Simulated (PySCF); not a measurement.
**Run report: CH5AlS, excited-state calculation**

CH5AlS, SMILES C[S][AlH2], computed with TDDFT PBE0/def2-SVPD, vertical, gas phase, core orbitals frozen in the response (PySCF 2.14.0).

The geometry comes from this level: GFN2-xTB.

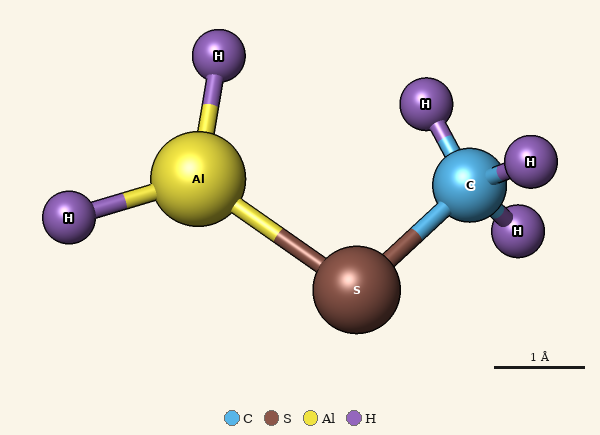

Fig. 1: The structure as given in the input (ball-and-stick view, seen at a tilt). Sticks mark near contacts.

### Summary

```json
{"quantity": "outcome", "value": "converged"}
{"quantity": "total energy", "value": "−681.221903 hartree"}
{"quantity": "HOMO", "value": "−7.25 eV"}
{"quantity": "LUMO", "value": "−1.32 eV"}
{"quantity": "dipole moment", "value": "1.40 D"}
{"quantity": "mean polarisability", "value": "63.87 a.u."}
{"quantity": "lowest singlet excitation", "value": "5.03 eV"}
{"quantity": "hardware", "value": "1 CPU thread, shared host"}
{"quantity": "wall time", "value": "4 s"}
{"quantity": "peak memory", "value": "0.52 GiB"}
```

### Input file
```
{"job": {"kind": "uv", "xc": "PBE0", "basis": "def2-SVPD", "nstates": 6, "ntriplets": 2}, "charge": 0, "multiplicity": 1}
C     -1.347489    -0.054933     0.079619
S     -0.080539    -1.360237    -0.208266
Al     1.674451    -0.047611    -0.123931
H     -0.872480     0.922240     0.202152
H     -2.014375    -0.042277    -0.776414
H     -1.900174    -0.317952     0.975594
H      3.115769    -0.548927    -0.297128
H      1.433895     1.459109     0.123811
```

The first line tells a small driver script what to run in PySCF; the rest is the geometry in Å.

Launched with:
```bash
OMP_NUM_THREADS=1 python <driver script> task.json out
```

### Output
```
coarse grid: 7440 points
cycle   1  E = -681.1291942805  dE = -6.346e-02  |g| = 2.249e-01  |ddm| = 2.899e+00
cycle   2  E = -681.1286721448  dE =  5.221e-04  |g| = 2.353e-01  |ddm| = 7.365e-01
cycle   3  E = -681.1469561532  dE = -1.828e-02  |g| = 3.376e-02  |ddm| = 4.089e-01
cycle   4  E = -681.1473614392  dE = -4.053e-04  |g| = 7.178e-03  |ddm| = 6.821e-02
cycle   5  E = -681.1473779725  dE = -1.653e-05  |g| = 1.250e-03  |ddm| = 1.410e-02
cycle   6  E = -681.1473784702  dE = -4.977e-07  |g| = 4.129e-04  |ddm| = 2.192e-03
final grid: 61704 points
cycle   7  E = -681.2218920762  dE = -9.646e-06  |g| = 6.245e-03  |ddm| = 4.265e-02
cycle   8  E = -681.2218837967  dE =  8.279e-06  |g| = 8.186e-03  |ddm| = 1.736e-02
cycle   9  E = -681.2219025685  dE = -1.877e-05  |g| = 3.406e-04  |ddm| = 1.002e-02
cycle  10  E = -681.2219026118  dE = -4.336e-08  |g| = 6.881e-05  |ddm| = 7.446e-04
cycle  11  E = -681.2219026130  dE = -1.222e-09  |g| = 3.443e-05  |ddm| = 1.501e-04
cycle  12  E = -681.2219026134  dE = -3.982e-10  |g| = 5.270e-06  |ddm| = 6.172e-05
```

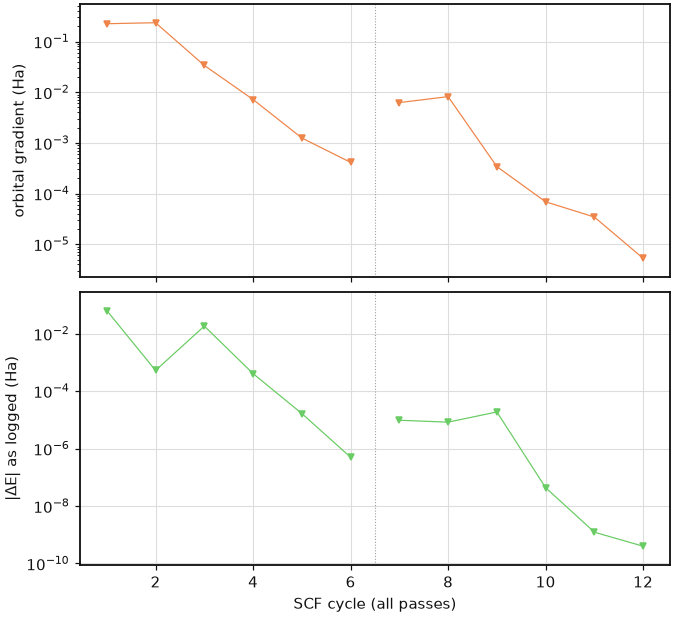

Fig. 2: Convergence of the self-consistent field: orbital gradient and size of the energy change against the SCF cycle. The dotted line marks the change from a coarse to the final integration grid. The first 6 cycles use a coarse grid, the final grid takes over at cycle 7, and the field converges after 12 cycles in all.

```
converged SCF energy = -681.2219026134

Static polarisability (au): isotropic 63.870, principal 51.938 62.038 77.635

Singlet excitations
state   eV       nm        f      main configurations
  1   5.0293    246.5   0.07708   H->L 0.97
  2   5.5964    221.5   0.00056   H-1->L 0.97
  3   5.7816    214.4   0.00003   H-2->L 0.97
  4   5.9646    207.9   0.01123   H->L+1 0.70, H->L+2 0.21
  5   6.1604    201.3   0.06136   H->L+2 0.73, H->L+1 0.24
  6   6.9526    178.3   0.01476   H->L+3 0.91

Triplet excitations (Tamm-Dancoff, eV): 4.1609 5.2098
```

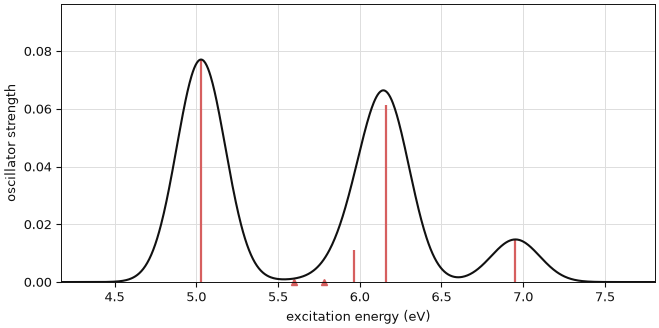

Fig. 3: Computed excitations as sticks (degenerate states added up, dark ones marked on the axis), with a Gaussian envelope of 0.35 eV full width at half maximum, scaled to the tallest. Of the 6 states the lowest lies at 5.03 eV (f = 0.077); the strongest line is at 5.03 eV, or 247 nm (f = 0.077).

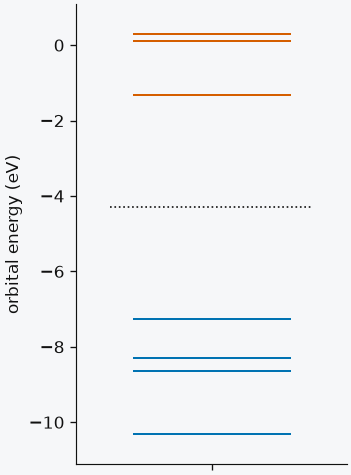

Fig. 4: Orbital energies near the frontier; the dotted line parts filled from empty levels, and levels within 0.02 eV of each other stand side by side. Highest filled −7.25 eV, lowest empty −1.32 eV, 5.93 eV apart.

Hardware: one thread of Arm Neoverse V1. The machine was shared with other jobs.
